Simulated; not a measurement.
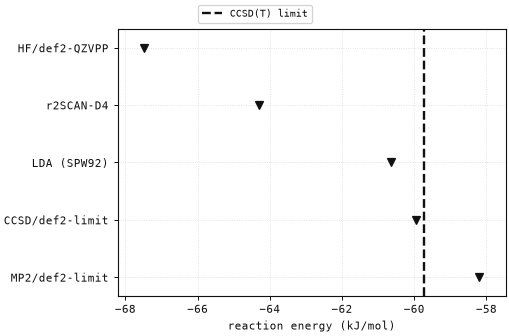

Electronic reaction energy of C₃H₈MgO (C[CH](C)[Mg][OH]) + HF (F) → C₃H₇FMg (C[CH](C)[Mg][F]) + H₂O (O) (SMILES in brackets) at several levels (functionals in def2-TZVPP unless a basis is named), isolated molecules at PBE0-D4 triple-zeta geometries, minima by their frequencies, no zero-point or thermal terms. The line is frozen-core CCSD(T) at the basis limit (MP2 extrapolated from triple and quadruple zeta, plus CCSD(T) less MP2 in a smaller set).

What do zero-point energy and temperature add?

Zero-point change 5.7 kJ/mol; at 298.15 K and 1 bar the CCSD(T) limit plus thermal terms gives an enthalpy of reaction of −56.5 and a free energy of −52.6 kJ/mol (harmonic PBE0-D4 modes, ideal gas).

Give the values.

```
          level  kJ/mol  less CCSD(T) limit
  HF/def2-QZVPP   −67.5                −7.8
      r2SCAN-D4   −64.3                −4.6
    LDA (SPW92)   −60.7                −0.9
CCSD/def2-limit   −59.9                −0.2
 MP2/def2-limit   −58.2                 1.5
  CCSD(T) limit   −59.7                 0.0
```

Note: outer-core shells are correlated without core-valence functions, which makes the correlated values less sure; one conformer of each flexible molecule.
